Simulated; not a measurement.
# C$_{4}$H$_{6}$Cl$_{2}$Si: what the fields show

```yaml
atoms:
  - { symbol: C, position_ang: [0.7025, -0.0947, 1.8694] }
  - { symbol: C, position_ang: [0.1602, 0.9424, 1.2375] }
  - { symbol: Si, position_ang: [0.0452, 1.0683, -0.6025] }
  - { symbol: Cl, position_ang: [-1.5096, 2.3353, -1.0480] }
  - { symbol: Cl, position_ang: [1.7518, 1.9308, -1.3552] }
  - { symbol: C, position_ang: [-0.1957, -0.5441, -1.4703] }
  - { symbol: C, position_ang: [-0.7430, -1.6141, -0.9008] }
  - { symbol: H, position_ang: [1.1049, -0.9492, 1.3336] }
  - { symbol: H, position_ang: [0.7743, -0.1318, 2.9525] }
  - { symbol: H, position_ang: [-0.2221, 1.7754, 1.8237] }
  - { symbol: H, position_ang: [0.1153, -0.6027, -2.5115] }
  - { symbol: H, position_ang: [-1.0759, -1.6082, 0.1326] }
  - { symbol: H, position_ang: [-0.8874, -2.5421, -1.4464] }
```

Geometry: PBE0-D4/def2-TZVP.

Level of theory: RKS PBE0-D4/def2-TZVPP.

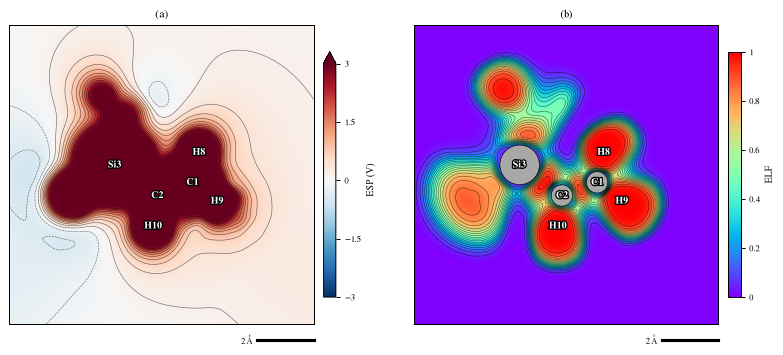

Figure 1. (a) molecular electrostatic potential; (b) ELF on the plane of atoms Si3, C2 and H10. Grey discs cover the atomic cores in the ELF map.

Q: Interpret the plot.

A: The section cuts through C, Si and H sites.
C–C (1.33 Å): the ELF peaks at about 0.90 between the atoms (a multiple bond).
C–Si (1.85 Å): the ELF peaks at about 1 between the atoms, as expected for a shared electron pair.
C–H (1.09 Å): the ELF climbs to about 1 towards the hydrogen, as it does in any bond to H: a covalent bond by its length.
The ELF also peaks beside Cl4, away from the bonds: lone-pair regions.
In this plane, outside the dense part of the molecule, the potential is most negative (−0.6 V) near Cl4, which lies off the plane.

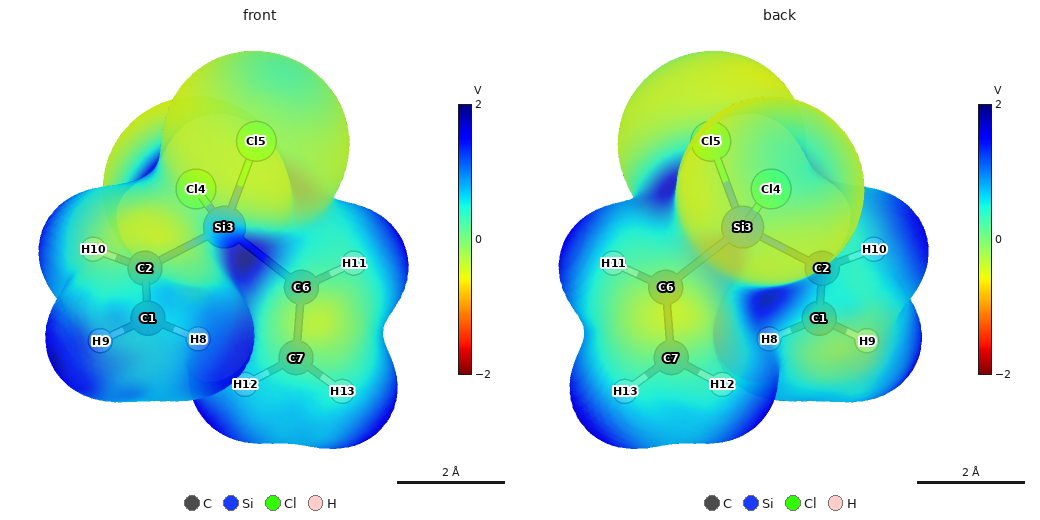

Figure 2. The electrostatic potential painted on the density surface at 0.004 e/bohr³, seen from the front and from behind; red is negative and blue positive.

Q: Where is the surface potential most negative and most positive?

A: The most negative region (about −0.5 V, or −12 kcal/mol for a unit charge) lies over Cl4 and Cl5, the most positive (about +1.7 V, or +39 kcal/mol for a unit charge) over Si3, H9 and H13. Cl4 shows a σ-hole: about +0.3 V at the tip opposite its bond, against about −0.4 V, or −9 kcal/mol for a unit charge on its flanks. Cl5 shows a σ-hole: about +0.3 V at the tip opposite its bond, against about −0.4 V, or −9 kcal/mol for a unit charge on its flanks.

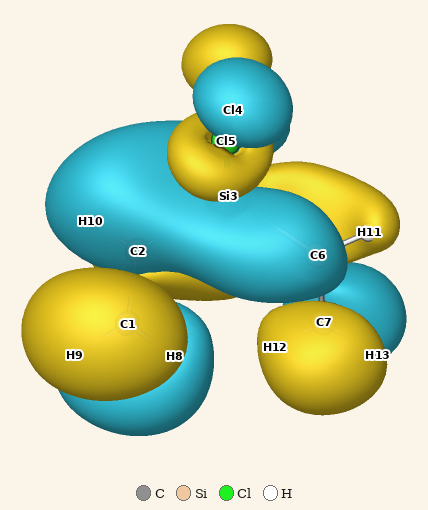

Figure 3. One frontier orbital at ±0.05 Å⁻³ᐟ² (yellow and cyan are the two phases), seen across its widest extent.

Q: Which orbital is it: HOMO or LUMO?

A: The LUMO, at −1.10 eV. Its weight (Hirshfeld) is mainly on C1 (about 25 %), C2 (about 20 %), Si3 (about 15 %), C7 (about 10 %) and C6 (about 5 %).

Run time: the PBE0-D4/def2-TZVPP single point behind this (13 atoms in its input) needed 6 s (wall time) on 4 threads of Arm Neoverse V2. Launch command: `dft run in.yaml --threads 4 --pin off --events-out ev --progress --plain --max-ram 11315MiB`. The host was shared with other jobs. The program was a development build.
